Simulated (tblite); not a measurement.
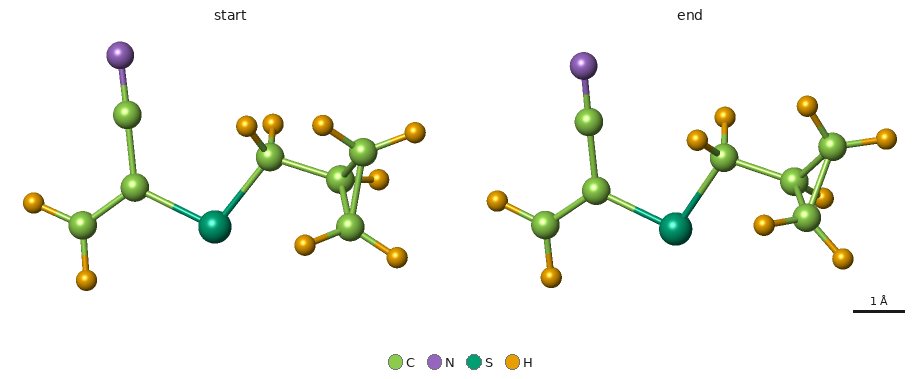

The structure of C₇H₉NS before (left) and after (right) a relaxation, at one scale.

A ball-and-stick model, seen at a tilt.

The calculation used tblite, GFN2-xTB geometry optimisation, gas phase. 

Question: Summarise the run.

Answer: Over 124 geometry steps the energy falls by 0.422 eV. The largest move after the best rigid fit is that of an H atom, 0.65 Å. Largest moves by element: H 0.65 Å, N 0.51 Å, C 0.28 Å, S 0.16 Å. Some distances before and after: C–S 1.812 → 1.771 Å, C–H 1.117 → 1.080 Å, C–N 1.181 → 1.147 Å, C–C 1.440 → 1.410 Å. Among the angles between lasting bonds that change: C–C–H 112.8° → 118.7°, C–C–C 113.6° → 119.0°, C–C–H 113.0° → 118.1°. Groups turn about C–C by about 30°. Cost: 0.93 s on 1 thread of Arm Neoverse V1, with other jobs on the host.
